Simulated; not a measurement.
# Relaxation around a Ga vacancy in GaN

A Ga vacancy in GaN, a crystal with space group F4̄3m: charge state +1, in a supercell of 53 atoms whose total spin moment was set to 2 μB. The atoms were relaxed with r²SCAN.

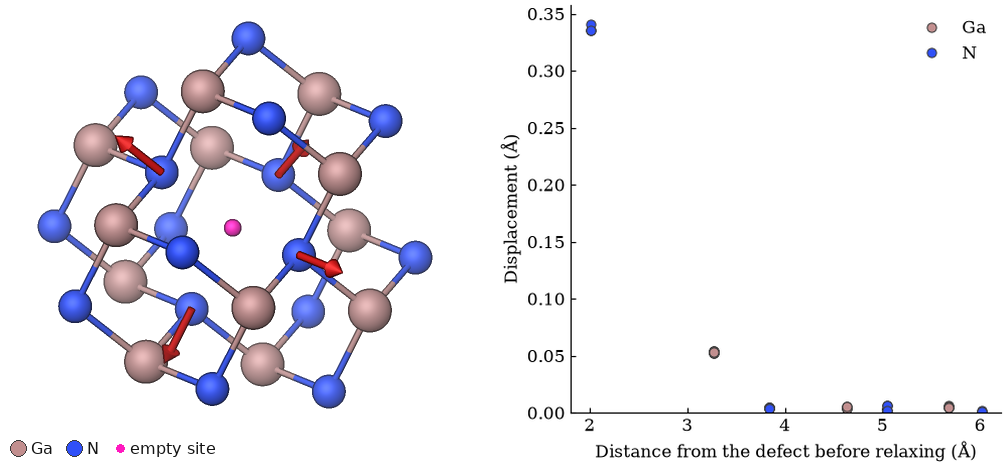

Left: the surroundings of the defect before relaxing, with arrows 4 times as long as the displacements. Right: how far each atom moves.

The nearest neighbours of the empty site are four N. Their distance from it grows from 2.01 to 2.34 Å on average. The largest displacement is 0.34 Å; beyond 4.9 Å, half the shortest distance between a defect and its periodic image, no atom moves by more than 0.01 Å.

Measured cost: 26 min on 4 threads of Arm Neoverse V2, shared host (relaxation of atoms, r2SCAN, spin-polarised, Ga26N27, 53 atoms, charge +1, k-mesh 2×2×2, cutoff 500 eV).
